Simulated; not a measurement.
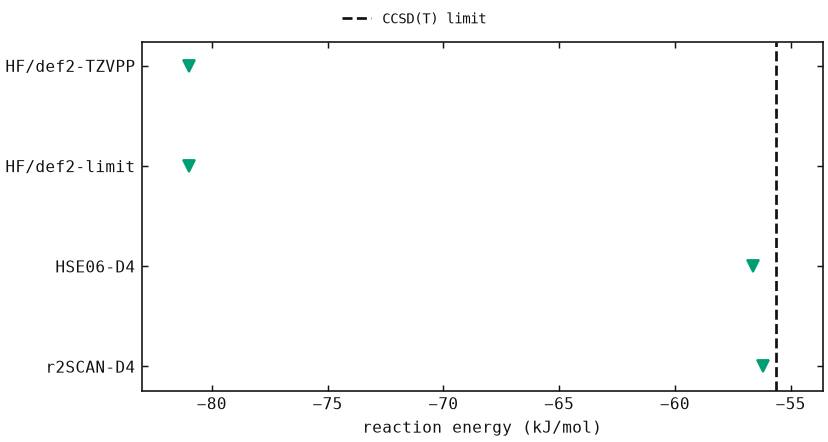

Electronic reaction energy of C₇H₈O (Cc1ccccc1O) + H₂ ([H][H]) → C₆H₆O (Oc1ccccc1) + CH₄ (C) (SMILES in brackets) at several levels (functionals in def2-TZVPP unless a basis is named), isolated molecules at PBE0-D4 triple-zeta geometries, minima by their frequencies, no zero-point or thermal terms. The line is frozen-core CCSD(T) at the basis limit (MP2 extrapolated from triple and quadruple zeta, plus CCSD(T) less MP2 in a smaller set).

Q: What do zero-point energy and temperature add?

A: Zero-point change 18.4 kJ/mol; at 298.15 K and 1 bar the CCSD(T) limit plus thermal terms gives an enthalpy of reaction of −40.2 and a free energy of −47.1 kJ/mol (harmonic PBE0-D4 modes, ideal gas).

Q: What range do the values span, the line included?

A: From −81.0 kJ/mol (HF/def2-TZVPP) to −55.6 kJ/mol (CCSD(T) limit).
